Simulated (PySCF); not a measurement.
C$_{3}$H$_{10}$Si: geometry relaxation

- system: C$_{3}$H$_{10}$Si (trimethylsilane)
- method: PBE0-D3(BJ)/def2-SVP geometry optimisation, gas phase (PySCF 2.14.0)

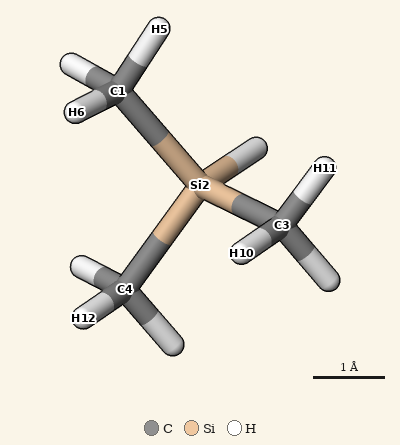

Fig. 1: The starting structure (stick view, seen at a tilt; atoms are numbered from 1 in the order of the input). Bond lengths as drawn: C–H 1.04 to 1.12 Å, C–Si 1.89 to 1.93 Å and H–Si 1.47 Å.

**Input file**
```
{"job": {"xc": "PBE0", "basis": "def2-SVP", "d3": "d3bj", "grid": 1, "shake": 0.01, "kind": "geom"}, "charge": 0, "multiplicity": 1}
C      0.199130     1.691710    -0.507460
Si    -0.127270     0.120120     0.484870
C     -1.576590    -0.858850    -0.298010
C      1.488810    -0.938880     0.476190
H     -0.706670     2.343360    -0.529220
H      0.429010     1.504750    -1.547980
H      1.003410     2.296140    -0.089980
H     -0.449500     0.483910     1.872480
H     -1.753530    -1.765880     0.281820
H     -1.342870    -1.137780    -1.307170
H     -2.482980    -0.278810    -0.286380
H      1.751160    -1.219990    -0.522810
H      2.263530    -0.399680     0.914800
H      1.297190    -1.855200     1.051120
```

The first line tells a small driver script what to run in PySCF; the rest is the geometry in Å.

Command:
```bash
OMP_NUM_THREADS=1 python <driver script> task.json out
```

**The program's output**
```
step   0  E = -409.40781076  max force = 0.057395
step   1  E = -409.41349775  max force = 0.011690
step   2  E = -409.41430651  max force = 0.002669
step   3  E = -409.41448619  max force = 0.002444
step   4  E = -409.41454306  max force = 0.001516
step   5  E = -409.41457138  max force = 0.000485
step   6  E = -409.41458800  max force = 0.000798
step   7  E = -409.41460935  max force = 0.001274
step   8  E = -409.41462746  max force = 0.000983
step   9  E = -409.41463865  max force = 0.000466
step  10  E = -409.41464213  max force = 0.000155
optimisation converged
```

**Trajectory as extended XYZ (Å, eV, eV/Å), 11 frames, from step=0 to step=10**
```
14
Properties=species:S:1:pos:R:3:forces:R:3 step=0 energy=-11140.55398
C     0.1991    1.6917   -0.5075   -1.0649   0.4263   0.4130
Si   -0.1273    0.1201    0.4849    0.5859  -0.6080  -1.0886
C    -1.5766   -0.8589   -0.2980    1.0254   0.3299   1.1886
C     1.4888   -0.9389    0.4762   -2.9514  -0.5336   0.0867
H    -0.7067    2.3434   -0.5292    0.2946  -0.2498   0.1312
H     0.4290    1.5048   -1.5480    0.2602  -0.3362  -0.6242
H     1.0034    2.2961   -0.0900    0.3507   0.1446   0.2136
H    -0.4495    0.4839    1.8725   -0.1595   0.1019   0.4964
H    -1.7535   -1.7659    0.2818   -0.0793  -0.3355   0.1437
H    -1.3429   -1.1378   -1.3072    0.2041  -0.2430  -0.9622
H    -2.4830   -0.2788   -0.2864   -0.7367   0.4947  -0.0458
H     1.7512   -1.2200   -0.5228    0.2946  -0.2392  -1.0322
H     2.2635   -0.3997    0.9148    1.8249   1.1423   0.9982
H     1.2972   -1.8552    1.0511    0.1514  -0.0944   0.0817
14
Properties=species:S:1:pos:R:3:forces:R:3 step=1 energy=-11140.70873
C    -0.3865    1.6885   -0.5020    0.4145  -0.0010  -0.2307
Si   -0.0483    0.1069    0.4540   -0.0597  -0.1042   0.2536
C    -1.2750   -1.2217   -0.0810   -0.0176   0.0701  -0.1671
C     1.7161   -0.5343    0.2553    0.3562   0.6011   0.0234
H    -1.4171    2.0222   -0.3301   -0.1146   0.0783   0.0219
H    -0.2493    1.5355   -1.5893   -0.0413   0.0388   0.1401
H     0.3032    2.4941   -0.1871   -0.1482  -0.0894  -0.0448
H    -0.3036    0.4118    1.9069    0.0827  -0.0447  -0.0456
H    -1.2774   -2.1120    0.5709    0.0549   0.1143  -0.0337
H    -1.0512   -1.5507   -1.1127   -0.0687   0.0047   0.1053
H    -2.2907   -0.7887   -0.0789    0.0328  -0.1156  -0.0018
H     1.9718   -0.7117   -0.8050   -0.0438   0.0597   0.0930
H     2.4938    0.1423    0.6934   -0.4871  -0.2756  -0.2788
H     1.8013   -1.4903    0.7753    0.0398  -0.3366   0.1652
14
Properties=species:S:1:pos:R:3:forces:R:3 step=2 energy=-11140.73074
C    -0.3676    1.6853   -0.5045    0.0914  -0.0240  -0.0354
Si   -0.0558    0.1023    0.4641   -0.1070  -0.0238   0.0672
C    -1.2796   -1.2218   -0.0841   -0.0253   0.0965  -0.0804
C     1.7031   -0.5276    0.2576    0.1373  -0.0075   0.0776
H    -1.3981    2.0367   -0.3394    0.0052   0.0223  -0.0073
H    -0.2299    1.5295   -1.5870   -0.0135  -0.0120   0.0139
H     0.3213    2.4852   -0.1912   -0.0185   0.0161   0.0066
H    -0.2937    0.3972    1.9180    0.0171  -0.0123  -0.0079
H    -1.2619   -2.1080    0.5674    0.0345  -0.0057   0.0228
H    -1.0625   -1.5507   -1.1139   -0.0072   0.0000   0.0160
H    -2.3027   -0.8126   -0.0746   -0.0111  -0.0478   0.0130
H     1.9508   -0.6910   -0.8037   -0.0133   0.0098   0.0037
H     2.4545    0.1615    0.6828   -0.1147  -0.0376  -0.0654
H     1.8092   -1.4940    0.7784    0.0252   0.0260  -0.0245
14
Properties=species:S:1:pos:R:3:forces:R:3 step=3 energy=-11140.73563
C    -0.3528    1.6820   -0.5041   -0.0059   0.0016   0.0326
Si   -0.0664    0.0978    0.4715   -0.0274  -0.0001  -0.0176
C    -1.2890   -1.2214   -0.0860   -0.0234   0.0398  -0.0091
C     1.6966   -0.5238    0.2587   -0.0442  -0.1257   0.0160
H    -1.3800    2.0495   -0.3499    0.0115   0.0041  -0.0116
H    -0.2110    1.5183   -1.5838    0.0038  -0.0183  -0.0180
H     0.3391    2.4781   -0.1895    0.0156   0.0141   0.0063
H    -0.2971    0.3868    1.9264   -0.0109   0.0003   0.0045
H    -1.2524   -2.1084    0.5643    0.0178  -0.0211   0.0067
H    -1.0741   -1.5467   -1.1163    0.0102   0.0004  -0.0123
H    -2.3192   -0.8324   -0.0677   -0.0086  -0.0101   0.0177
H     1.9374   -0.6786   -0.8047   -0.0044  -0.0008  -0.0187
H     2.4303    0.1801    0.6744    0.0490   0.0702   0.0246
H     1.8255   -1.4893    0.7764    0.0167   0.0456  -0.0212
14
Properties=species:S:1:pos:R:3:forces:R:3 step=4 energy=-11140.73717
C    -0.3434    1.6805   -0.5028   -0.0282   0.0139   0.0302
Si   -0.0741    0.0949    0.4752    0.0111   0.0059  -0.0235
C    -1.2957   -1.2223   -0.0865   -0.0121  -0.0007   0.0127
C     1.6915   -0.5218    0.2591   -0.0583  -0.0779  -0.0033
H    -1.3679    2.0595   -0.3586    0.0088  -0.0028  -0.0089
H    -0.1960    1.5096   -1.5808    0.0074  -0.0085  -0.0122
H     0.3533    2.4723   -0.1866    0.0154  -0.0010   0.0004
H    -0.3040    0.3810    1.9306   -0.0170   0.0035   0.0033
H    -1.2448   -2.1126    0.5595    0.0085  -0.0122  -0.0076
H    -1.0827   -1.5413   -1.1192    0.0039   0.0053  -0.0119
H    -2.3302   -0.8456   -0.0583   -0.0014   0.0029   0.0136
H     1.9265   -0.6736   -0.8064    0.0006  -0.0029  -0.0104
H     2.4172    0.1951    0.6678    0.0516   0.0493   0.0206
H     1.8374   -1.4839    0.7765    0.0095   0.0252  -0.0031
14
Properties=species:S:1:pos:R:3:forces:R:3 step=5 energy=-11140.73794
C    -0.3372    1.6798   -0.5015   -0.0201   0.0088   0.0073
Si   -0.0797    0.0931    0.4773    0.0229   0.0034  -0.0081
C    -1.3006   -1.2236   -0.0866    0.0036  -0.0191   0.0120
C     1.6874   -0.5207    0.2597   -0.0249  -0.0012  -0.0051
H    -1.3594    2.0676   -0.3665    0.0021  -0.0034  -0.0022
H    -0.1835    1.5033   -1.5782    0.0051   0.0021  -0.0017
H     0.3646    2.4667   -0.1834    0.0070  -0.0071  -0.0018
H    -0.3125    0.3778    1.9328   -0.0129   0.0031  -0.0008
H    -1.2366   -2.1193    0.5514    0.0027  -0.0030  -0.0121
H    -1.0920   -1.5330   -1.1234   -0.0065   0.0093  -0.0061
H    -2.3377   -0.8554   -0.0458    0.0020   0.0061   0.0082
H     1.9177   -0.6741   -0.8070    0.0016  -0.0055   0.0006
H     2.4096    0.2073    0.6602    0.0161   0.0048  -0.0008
H     1.8469   -1.4776    0.7806    0.0014   0.0016   0.0106
14
Properties=species:S:1:pos:R:3:forces:R:3 step=6 energy=-11140.73840
C    -0.3345    1.6796   -0.5010   -0.0030  -0.0012  -0.0110
Si   -0.0825    0.0922    0.4781    0.0164  -0.0002   0.0047
C    -1.3028   -1.2246   -0.0869    0.0127  -0.0188   0.0033
C     1.6851   -0.5202    0.2608    0.0082   0.0410  -0.0015
H    -1.3553    2.0721   -0.3719   -0.0026  -0.0015   0.0033
H    -0.1758    1.5005   -1.5769    0.0009   0.0071   0.0046
H     0.3709    2.4627   -0.1812   -0.0016  -0.0051  -0.0012
H    -0.3190    0.3770    1.9332   -0.0062   0.0018  -0.0030
H    -1.2282   -2.1264    0.5413    0.0001   0.0016  -0.0102
H    -1.1014   -1.5227   -1.1285   -0.0120   0.0100  -0.0016
H    -2.3410   -0.8613   -0.0327    0.0018   0.0037   0.0051
H     1.9123   -0.6801   -0.8057    0.0000  -0.0080   0.0063
H     2.4070    0.2147    0.6525   -0.0104  -0.0204  -0.0128
H     1.8520   -1.4717    0.7886   -0.0044  -0.0100   0.0141
14
Properties=species:S:1:pos:R:3:forces:R:3 step=7 energy=-11140.73898
C    -0.3322    1.6793   -0.5014    0.0210  -0.0133  -0.0269
Si   -0.0846    0.0917    0.4784    0.0007  -0.0035   0.0147
C    -1.3042   -1.2253   -0.0881    0.0173  -0.0074  -0.0098
C     1.6832   -0.5201    0.2638    0.0419   0.0655   0.0034
H    -1.3519    2.0758   -0.3785   -0.0069   0.0009   0.0088
H    -0.1673    1.4988   -1.5764   -0.0050   0.0091   0.0090
H     0.3764    2.4585   -0.1789   -0.0116   0.0013   0.0006
H    -0.3271    0.3772    1.9325    0.0032  -0.0001  -0.0038
H    -1.2128   -2.1382    0.5215   -0.0016   0.0042  -0.0043
H    -1.1187   -1.5023   -1.1386   -0.0137   0.0076   0.0031
H    -2.3432   -0.8690   -0.0094    0.0000  -0.0018   0.0024
H     1.9063   -0.6959   -0.8013   -0.0028  -0.0101   0.0094
H     2.4063    0.2233    0.6396   -0.0327  -0.0358  -0.0187
H     1.8567   -1.4618    0.8064   -0.0098  -0.0164   0.0120
14
Properties=species:S:1:pos:R:3:forces:R:3 step=8 energy=-11140.73947
C    -0.3316    1.6791   -0.5030    0.0319  -0.0158  -0.0258
Si   -0.0846    0.0918    0.4778   -0.0108  -0.0035   0.0131
C    -1.3038   -1.2248   -0.0904    0.0113   0.0066  -0.0159
C     1.6831   -0.5208    0.2678    0.0474   0.0505   0.0054
H    -1.3513    2.0759   -0.3825   -0.0076   0.0012   0.0094
H    -0.1630    1.4996   -1.5776   -0.0077   0.0061   0.0078
H     0.3771    2.4572   -0.1781   -0.0149   0.0064   0.0018
H    -0.3317    0.3786    1.9310    0.0083  -0.0011  -0.0023
H    -1.1958   -2.1492    0.4986   -0.0009   0.0029   0.0014
H    -1.1377   -1.4788   -1.1500   -0.0087   0.0030   0.0046
H    -2.3429   -0.8758    0.0152   -0.0016  -0.0062   0.0011
H     1.9027   -0.7176   -0.7942   -0.0039  -0.0088   0.0074
H     2.4081    0.2287    0.6266   -0.0327  -0.0285  -0.0136
H     1.8582   -1.4520    0.8282   -0.0100  -0.0126   0.0057
14
Properties=species:S:1:pos:R:3:forces:R:3 step=9 energy=-11140.73978
C    -0.3321    1.6791   -0.5050    0.0229  -0.0076  -0.0107
Si   -0.0828    0.0926    0.4767   -0.0104  -0.0012   0.0038
C    -1.3022   -1.2233   -0.0930    0.0002   0.0125  -0.0107
C     1.6845   -0.5222    0.2714    0.0240   0.0132   0.0038
H    -1.3532    2.0724   -0.3828   -0.0046  -0.0007   0.0048
H    -0.1639    1.5021   -1.5798   -0.0054   0.0012   0.0029
H     0.3731    2.4598   -0.1790   -0.0098   0.0061   0.0013
H    -0.3311    0.3805    1.9292    0.0067  -0.0009  -0.0001
H    -1.1828   -2.1553    0.4813    0.0010   0.0001   0.0032
H    -1.1512   -1.4610   -1.1584   -0.0011  -0.0009   0.0025
H    -2.3412   -0.8800    0.0321   -0.0016  -0.0062   0.0006
H     1.9023   -0.7367   -0.7874   -0.0022  -0.0042   0.0025
H     2.4112    0.2298    0.6185   -0.0145  -0.0081  -0.0036
H     1.8565   -1.4459    0.8458   -0.0051  -0.0033  -0.0002
14
Properties=species:S:1:pos:R:3:forces:R:3 step=10 energy=-11140.73987
C    -0.3328    1.6793   -0.5060    0.0078   0.0003   0.0007
Si   -0.0813    0.0934    0.4759   -0.0034   0.0005  -0.0012
C    -1.3011   -1.2219   -0.0942   -0.0047   0.0080  -0.0027
C     1.6857   -0.5233    0.2727    0.0019  -0.0069   0.0008
H    -1.3553    2.0689   -0.3812   -0.0014  -0.0020   0.0004
H    -0.1667    1.5039   -1.5811   -0.0016  -0.0009  -0.0005
H     0.3690    2.4632   -0.1803   -0.0032   0.0028   0.0003
H    -0.3283    0.3814    1.9285    0.0025  -0.0003   0.0006
H    -1.1788   -2.1554    0.4769    0.0017  -0.0009   0.0016
H    -1.1539   -1.4562   -1.1609    0.0021  -0.0016   0.0002
H    -2.3403   -0.8809    0.0355   -0.0004  -0.0030   0.0003
H     1.9035   -0.7436   -0.7848    0.0000  -0.0006  -0.0003
H     2.4128    0.2285    0.6174   -0.0006   0.0029   0.0012
H     1.8543   -1.4453    0.8511   -0.0007   0.0019  -0.0014
```

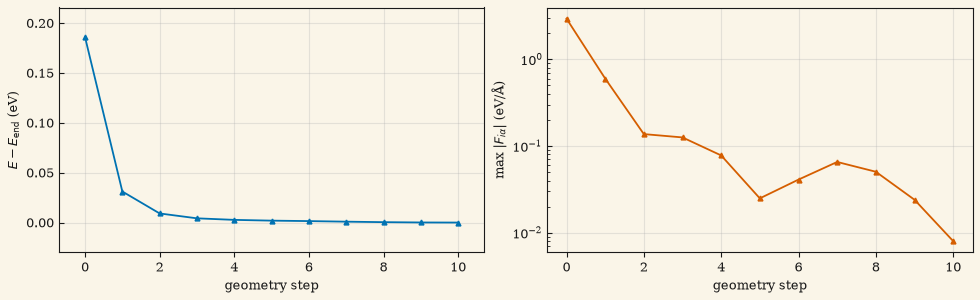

Fig. 2: Progress of the relaxation, step by step (steps are counted from 0).

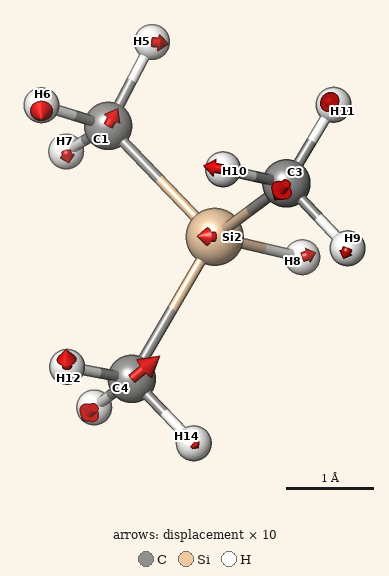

Fig. 3: The starting structure with the displacements as red arrows, magnified 10 times (ball-and-stick view, seen at a tilt). The two geometries are laid on each other by the best rigid fit. After 10 geometry steps the energy has fallen by 0.186 eV. Largest force component: 3 eV/Å at the start, 0.008 eV/Å at the end. The largest move after the best rigid fit is that of C4, 0.043 Å. Largest moves by element: C 0.043 Å, H 0.036 Å, Si 0.024 Å. Among the contacts that change: C4–H13 1.041 → 1.101 Å, Si2–C4 1.932 → 1.882 Å, Si2–C3 1.916 → 1.882 Å, Si2–H8 1.470 → 1.501 Å. Among the angles that change: Si2–C4–H14 108.0° → 111.2°, H5–C1–H6 104.7° → 107.9°, Si2–C1–H6 113.5° → 110.8°. (Atoms are counted from 1 in the order of the input.)

**Results in brief**

- outcome: converged
- total energy: −409.414642 hartree
- dipole moment: 0.60 D
- point group: C3v
- hardware: 1 CPU thread, shared host
- wall time: 46 s
- peak memory: 0.45 GiB

Hardware: one thread of Arm Neoverse V1. The machine was shared with other jobs.
